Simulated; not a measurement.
# Bands of BiCl₃ monolayer along high-symmetry lines

BiCl₃ monolayer, with a = 6.955 Å in the plane. These bands were taken from a PBE calculation with spin–orbit coupling by the program (a plane-wave cutoff of 420 eV and 6 × 6 × 1 k-points). Zero is the top of the valence band.

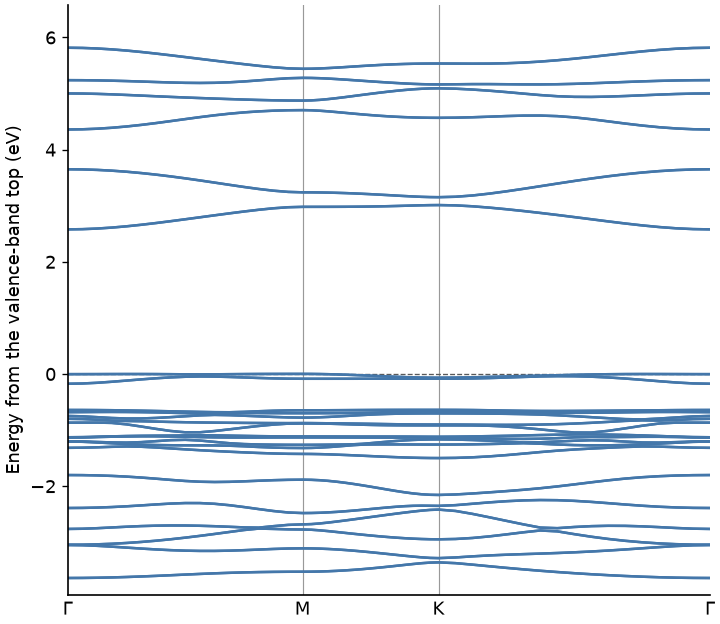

On the lines shown, the highest filled state is at M, the lowest empty one at Γ. The gap is 2.58 eV, only 4 meV less than the smallest vertical one. Another maximum, between Γ and K (about 25 % of the way from Γ), lies only 2 meV lower. The uppermost set of filled bands, two in number, spans 0.2 eV on these lines. A gap of 0.5 eV parts them from the next set. PBE as a rule gives too small a gap, so the measured one is probably larger.

Run time: 6.2 min on 4 threads of Arm Neoverse V1, shared host (SCF and bands, PBE, spin-orbit, BiCl3, 8 atoms, k-mesh 6×6×1, cutoff 420 eV).
